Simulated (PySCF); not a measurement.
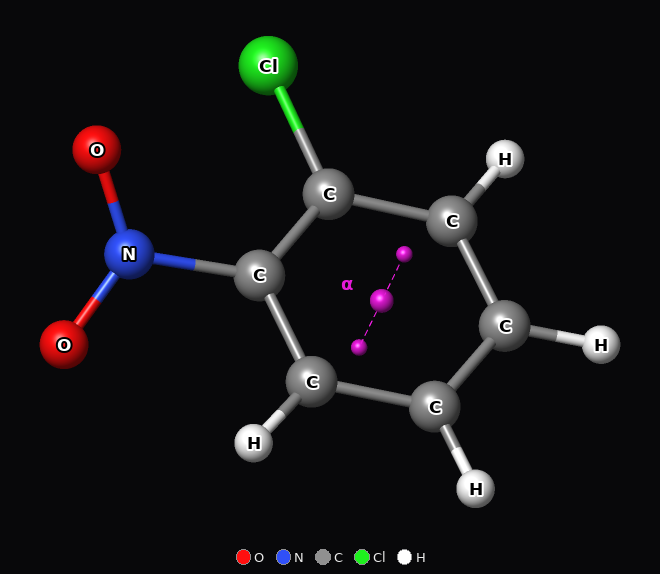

The small points mark where nucleus-independent chemical shifts (NICS) were computed: at the centre of each lettered ring and 1 Å above and below it. The geometry was computed by an optimisation with PBE0-D3(BJ)/def2-TZVP. No frequency run is at hand to confirm it as a minimum. Level of theory: GIAO ωB97X-D/pcSseg-2 NMR shielding, non-relativistic, IEF-PCM chloroform (PySCF 2.14.0).

Give NICS(0), NICS(1) and the out-of-plane component NICS(1)zz for each ring (means of the two sides).

```csv
ring,members,NICS(0),NICS(1),NICS(1)zz
α,C6,−9.7,−9.8,−26.7
```

Values in ppm.

Question: What do the values say about the ring currents?

Answer: Ring α: diatropic, as in an aromatic ring. NICS is one index among several.

The wB97X-D/pcSseg-2 NMR shielding run behind this (14 atoms in its input) took 80 s (wall time) on 2 threads of AMD EPYC 7R13, with a peak memory of 2.9 GiB. The host was shared, so the time is rough.
